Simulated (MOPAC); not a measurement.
## InPH6: frequency calculation (part 1 of 2)

The run: frequency calculation of InPH6. Method and program: PM7, closed shell, dispersion built in (MOPAC 23.2.5).

The geometry was optimised with PM7.

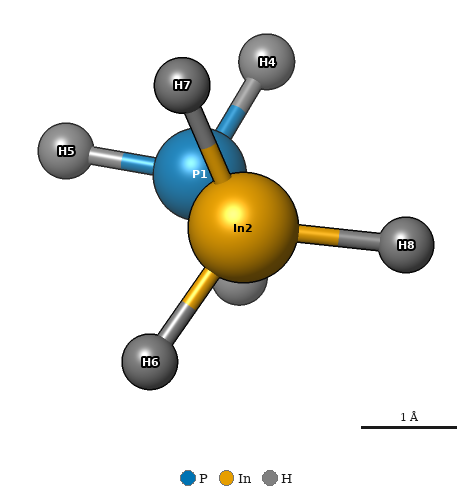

The structure as given in the input (ball-and-stick view, seen at an oblique angle; atoms are numbered from 1 in the order of the input). Sticks mark near contacts. Bond lengths as drawn: H–In 1.72 Å and H–P 1.49 Å.

Results in brief:

```tsv
quantity	value
outcome	converged
heat of formation	61.80 kcal/mol
basis functions	19
zero-point energy	0.046317 hartree
wavenumbers, lowest and highest	66 and 2349 cm⁻¹
hardware	1 thread of AMD EPYC (Zen 3), 192 GiB of memory available, shared host
peak memory	0.078 GiB
```

MOPAC's energies along a path are heats of formation.

Input (mol.mop):
```
pm7 force thermo(298,398,100) threads=1 aux(precision=6)
H6InP, PM7

P     -0.690599 +1     0.081396 +1    -1.230034 +1
In     0.876517 +1    -0.107340 +1     1.473851 +1
H     -2.167149 +1    -0.060239 +1    -1.135158 +1
H     -0.338535 +1    -0.934967 +1    -2.255840 +1
H     -0.540531 +1     1.355855 +1    -1.980039 +1
H      0.090271 +1     1.223320 +1     2.238007 +1
H      2.444249 +1     0.129504 +1     0.796481 +1
H      0.373420 +1    -1.708806 +1     1.867484 +1
```

Run as:
```bash
mopac mol.mop
```

The program's output:
```
MOPAC v23.2.5
PM7 CALCULATION RESULTS

 *  PM7        - The PM7 Hamiltonian to be used
 *  FORCE      - FORCE CALCULATION SPECIFIED
 *  THREADS=1  - MULTI-THREADING NOT USED
 *  AUX        - OUTPUT AUXILIARY INFORMATION
 *  THERMO     - THERMODYNAMIC QUANTITIES TO BE CALCULATED
pm7 force thermo(298,398,100) threads=1 aux(precision=6)
 H6InP, PM7

   ATOM   CHEMICAL          X               Y               Z
  NUMBER   SYMBOL      (ANGSTROMS)     (ANGSTROMS)     (ANGSTROMS)

     1       P         -0.69059900  *   0.08139600  *  -1.23003400  *
     2      In          0.87651700  *  -0.10734000  *   1.47385100  *
     3       H         -2.16714900  *  -0.06023900  *  -1.13515800  *
     4       H         -0.33853500  *  -0.93496700  *  -2.25584000  *
     5       H         -0.54053100  *   1.35585500  *  -1.98003900  *
     6       H          0.09027100  *   1.22332000  *   2.23800700  *
     7       H          2.44424900  *   0.12950400  *   0.79648100  *
     8       H          0.37342000  *  -1.70880600  *   1.86748400  *

          CARTESIAN COORDINATES

    NO.       ATOM           X           Y           Z

     1         P         -0.6906      0.0814     -1.2300
     2        In          0.8765     -0.1073      1.4739
     3         H         -2.1671     -0.0602     -1.1352
     4         H         -0.3385     -0.9350     -2.2558
     5         H         -0.5405      1.3559     -1.9800
     6         H          0.0903      1.2233      2.2380
     7         H          2.4442      0.1295      0.7965
     8         H          0.3734     -1.7088      1.8675

           Empirical Formula: H6 P In  =     8 atoms

      MOLECULAR POINT GROUP   :   C3v

      RHF CALCULATION, NO. OF DOUBLY OCCUPIED LEVELS = 7

          HEAT OF FORMATION =      61.800901 KCALS/MOLE

          CARTESIAN COORDINATE DERIVATIVES

   NUMBER  ATOM         X            Y            Z

     1       P      0.005014    -0.002489     0.002434
     2      In      0.016831    -0.004852     0.002390
     3       H      0.000831    -0.002461    -0.001467
     4       H     -0.000790     0.005613    -0.008714
     5       H     -0.009692    -0.004268     0.006860
     6       H     -0.001087     0.009299    -0.004422
     7       H     -0.006171     0.000118     0.000624
     8       H     -0.004936    -0.000961     0.002295

 DIPOLE           X         Y         Z       TOTAL
 POINT-CHG.    -3.778     0.000     0.000     3.778
 HYBRID        -1.224     0.000     0.000     1.224
 SUM           -5.002     0.000     0.000     5.002

          GRADIENT NORM =   0.02832

          MOLECULAR WEIGHT =  151.84

          ROTATIONAL CONSTANTS IN CM(-1)

          A =    1.17951605   B =    0.06075448   C =    0.06075434

           PRINCIPAL MOMENTS OF INERTIA IN UNITS OF 10**(-40)*GRAM-CM**2

          A =       23.7324   B =      460.7521   C =      460.7531

          ORIENTATION OF MOLECULE IN FORCE CALCULATION

    NO.       ATOM         X         Y         Z

     1          P      -2.4207   -0.0000   -0.0000
     2         In       0.7102   -0.0000   -0.0000
     3          H      -3.0692    1.3374   -0.0000
     4          H      -3.0691   -0.6683    1.1585
     5          H      -3.0701   -0.6688   -1.1577
     6          H       0.8964    0.8716   -1.4759
     7          H       0.8957   -1.7141   -0.0166
     8          H       0.8949    0.8425    1.4929

    FIRST DERIVATIVES WILL BE USED IN THE CALCULATION OF SECOND DERIVATIVES

          ESTIMATED TIME TO COMPLETE CALCULATION =        0.19 SECONDS

    FOR POINT-GROUP C3v  THERE ARE   6 UNIQUE SYMMETRY FUNCTIONS.

 STEP:   1 TIME =     0.00 SECS, INTEGRAL =      0.00 TIME LEFT: 172799.99
 STEP:   2 TIME =     0.00 SECS, INTEGRAL =      0.01 TIME LEFT: 172799.99
 STEP:   3 TIME =     0.01 SECS, INTEGRAL =      0.02 TIME LEFT: 172799.98
 STEP:   4 TIME =     0.00 SECS, INTEGRAL =      0.02 TIME LEFT: 172799.98
 STEP:   5 TIME =     0.01 SECS, INTEGRAL =      0.03 TIME LEFT: 172799.97
 STEP:   6 TIME =     0.00 SECS, INTEGRAL =      0.03 TIME LEFT: 172799.96
 STEP:   7 TIME =     0.00 SECS, INTEGRAL =      0.04 TIME LEFT: 172799.96
 STEP:   8 TIME =     0.01 SECS, INTEGRAL =      0.04 TIME LEFT: 172799.95
 STEP:   9 TIME =     0.00 SECS, INTEGRAL =      0.05 TIME LEFT: 172799.95
 STEP:  10                       INTEGRAL =      0.05 TIME LEFT: 172799.95
 STEP:  11                       INTEGRAL =      0.05 TIME LEFT: 172799.95
 STEP:  12                       INTEGRAL =      0.05 TIME LEFT: 172799.95
 STEP:  13                       INTEGRAL =      0.05 TIME LEFT: 172799.95
 STEP:  14                       INTEGRAL =      0.05 TIME LEFT: 172799.95
 STEP:  15                       INTEGRAL =      0.05 TIME LEFT: 172799.95
 STEP:  16 TIME =     0.01 SECS, INTEGRAL =      0.05 TIME LEFT: 172799.94
 STEP:  17 TIME =     0.01 SECS, INTEGRAL =      0.06 TIME LEFT: 172799.93
 STEP:  18 TIME =     0.00 SECS, INTEGRAL =      0.07 TIME LEFT: 172799.93
 STEP:  19                       INTEGRAL =      0.07 TIME LEFT: 172799.93
 STEP:  20                       INTEGRAL =      0.07 TIME LEFT: 172799.93
 STEP:  21                       INTEGRAL =      0.07 TIME LEFT: 172799.93
 STEP:  22                       INTEGRAL =      0.07 TIME LEFT: 172799.93
 STEP:  23                       INTEGRAL =      0.07 TIME LEFT: 172799.93
 STEP:  24                       INTEGRAL =      0.07 TIME LEFT: 172799.93

(To convert to Hartree/Bohr^2, multiply by (10^(-21) x N x a0^2)/(4.184 x 627.51) =  0.0642)

           FORCE MATRIX IN MILLIDYNES/ANGSTROM

                  P  1      In  2       H  3       H  4       H  5       H  6
 ------------------------------------------------------------------------------
     P    1   7.155033
    In    2   0.637991   6.130337
     H    3   2.984195   0.098963   3.202503
     H    4   2.984235   0.099244   0.448712   3.202503
     H    5   2.984074   0.099314   0.448688   0.448712   3.202503
     H    6   0.064976   2.602369   0.010730   0.033750   0.010559   2.615943
     H    7   0.064855   2.602522   0.033378   0.010616   0.010562   0.096849
     H    8   0.064521   2.602432   0.010616   0.010562   0.033378   0.096651

                  H  7       H  8
 ------------------------------
     H    7   2.615943
     H    8   0.096651   2.615943

          HEAT OF FORMATION =      61.800901 KCALS/MOLE

          ZERO POINT ENERGY      29.064 KCAL/MOL

           NORMAL COORDINATE ANALYSIS (Total motion = 1 Angstrom)

   Root No.       1         2         3         4         5         6         7         8

                 1 A2      1 A1      1 E       1 E       2 E       2 E       2 A1      3 E

                  65.7     188.0     202.9     202.9     438.8     438.8     470.1     682.1

           1   -0.0000    0.1895   -0.0000    0.0000   -0.0000    0.0000   -0.0117   -0.0000
           2   -0.0000   -0.0000    0.0032    0.0027    0.0186    0.0138   -0.0000    0.0001
           3    0.0000   -0.0000   -0.0027    0.0031   -0.0141    0.0181   -0.0000   -0.0010
           4    0.0000   -0.0577   -0.0000    0.0000    0.0000   -0.0000   -0.0050   -0.0000
           5    0.0000    0.0000    0.0015    0.0011   -0.0033   -0.0024    0.0000    0.0004
           6   -0.0000    0.0000   -0.0012    0.0014    0.0025   -0.0032    0.0000   -0.0059
           7    0.0000    0.2091   -0.1273   -0.1027   -0.2013   -0.1496   -0.0075   -0.0005
           8    0.0000    0.0026   -0.0588   -0.0474   -0.0832   -0.0619    0.0010   -0.0002
           9    0.1872   -0.0000    0.0496   -0.0585    0.0685   -0.0876   -0.0002    0.0021
          10   -0.0000    0.2091    0.1550   -0.0561    0.2335   -0.0952   -0.0075    0.0070
          11   -0.1622   -0.0013   -0.0593   -0.0486   -0.0859   -0.0684   -0.0003   -0.0006
          12   -0.0936    0.0023    0.0483   -0.0580    0.0619   -0.0849    0.0009    0.0029
          13   -0.0000    0.2091   -0.0277    0.1588   -0.0322    0.2448   -0.0075   -0.0065
          14    0.1621   -0.0014   -0.0602   -0.0476   -0.0903   -0.0628   -0.0006    0.0003
          15   -0.0937   -0.0023    0.0494   -0.0571    0.0676   -0.0806   -0.0007    0.0028
          16   -0.0000    0.0409    0.2855   -0.1031   -0.1763    0.0719    0.3181   -0.0634
          17   -0.1265   -0.0043   -0.0278   -0.0261    0.0188    0.0207   -0.0183    0.1894
          18   -0.0730    0.0074    0.0203   -0.0282   -0.0087    0.0199    0.0312    0.0958
          19    0.0000    0.0409   -0.2344   -0.1893    0.1520    0.1130    0.3181    0.0047
          20    0.0000    0.0086   -0.0258   -0.0209    0.0145    0.0108    0.0362    0.0010
          21    0.1461    0.0001    0.0257   -0.0301   -0.0188    0.0240    0.0002    0.4800
          22   -0.0000    0.0409   -0.0511    0.2925    0.0243   -0.1848    0.3181    0.0587
          23    0.1265   -0.0043   -0.0315   -0.0218    0.0254    0.0122   -0.0179   -0.2376
          24   -0.0731   -0.0075    0.0247   -0.0246   -0.0174    0.0134   -0.0315    0.1247

   Root No.       9        10        11        12        13        14        15        16

                 3 E       3 A1      4 E       4 E       4 A1      5 E       5 E       5 A1

                 682.1    1097.7    1272.9    1272.9    2092.9    2111.3    2111.3    2302.7

           1   -0.0000   -0.0313    0.0000   -0.0000    0.0003    0.0000   -0.0000    0.0108
           2   -0.0011   -0.0000   -0.0148   -0.0074    0.0000   -0.0001    0.0000    0.0000
           3   -0.0001   -0.0000    0.0074   -0.0149    0.0000   -0.0000   -0.0001    0.0000
           4   -0.0000    0.0007    0.0000   -0.0000    0.0009    0.0000   -0.0000   -0.0001
           5   -0.0063    0.0000   -0.0001   -0.0001    0.0000   -0.0064    0.0002   -0.0000
           6   -0.0004    0.0000    0.0001   -0.0001   -0.0000   -0.0002   -0.0073   -0.0000
           7    0.0083    0.2975   -0.1649   -0.0829    0.0005    0.0004   -0.0000   -0.1060
           8    0.0033    0.1124   -0.0688   -0.0345    0.0004   -0.0010    0.0000    0.3115
           9    0.0001   -0.0000   -0.1893    0.3837   -0.0016   -0.0000    0.0002   -0.0001
          10   -0.0037    0.2975    0.1536   -0.1027    0.0005   -0.0002    0.0004   -0.1060
          11    0.0024   -0.0562    0.1710    0.3309    0.0012   -0.0001    0.0006   -0.1557
          12   -0.0003    0.0974    0.1726    0.1415    0.0012    0.0004   -0.0008    0.2698
          13   -0.0046    0.2975    0.0113    0.1856    0.0005   -0.0002   -0.0004   -0.1061
          14    0.0025   -0.0562    0.3646   -0.0615   -0.0016   -0.0001   -0.0005   -0.1558
          15    0.0007   -0.0974   -0.2160   -0.0538    0.0004   -0.0005   -0.0007   -0.2697
          16    0.0332   -0.0045   -0.0047    0.0032   -0.0368    0.0270   -0.0571    0.0006
          17    0.3959    0.0005    0.0009    0.0011   -0.1663    0.1155   -0.2464    0.0001
          18    0.2355   -0.0008    0.0003    0.0008    0.2841   -0.2020    0.4257   -0.0002
          19   -0.0752   -0.0045    0.0051    0.0025   -0.0368   -0.0571    0.0020    0.0006
          20   -0.0139   -0.0010    0.0003    0.0001    0.3292    0.4924   -0.0177   -0.0002
          21    0.0345   -0.0000   -0.0008    0.0015    0.0020   -0.0001   -0.0012    0.0000
          22    0.0420   -0.0045   -0.0003   -0.0057   -0.0368    0.0301    0.0550    0.0006
          23    0.3651    0.0005    0.0014    0.0001   -0.1629    0.1291    0.2377    0.0001
          24   -0.2198    0.0008   -0.0008    0.0003   -0.2861    0.2254    0.4102    0.0002

   Root No.      17        18

                 6 E       6 E

                2348.9    2348.9

           1    0.0000   -0.0000
           2   -0.0200   -0.0055
           3    0.0055   -0.0199
           4    0.0000   -0.0000
           5   -0.0001   -0.0000
           6    0.0000   -0.0001
           7   -0.2058   -0.0566
           8    0.4394    0.1209
           9    0.0071   -0.0257
          10    0.1522   -0.1492
          11    0.1461   -0.1757
          12   -0.2907    0.2664
          13    0.0537    0.2059
          14    0.0349    0.2256
          15    0.1122    0.3772
          16   -0.0019    0.0018
          17    0.0005   -0.0004
          18   -0.0007    0.0008
          19    0.0025    0.0007
          20    0.0012    0.0003
          21   -0.0000    0.0001
          22   -0.0007   -0.0025
          23    0.0002    0.0006
          24    0.0002    0.0010

           MASS-WEIGHTED COORDINATE ANALYSIS (NORMAL COORDINATES)

   Root No.       1         2         3         4         5         6         7         8

                 1 A2      1 A1      1 E       1 E       2 E       2 E       2 A1      3 E

                  65.7     188.0     202.9     202.9     438.8     438.8     470.1     682.1
```

Cost: the MOPAC run behind this (8 atoms in its input) took 0.14 s of wall time on one thread of AMD EPYC 7R13 (Zen 3). The machine was shared, so the time is rough.
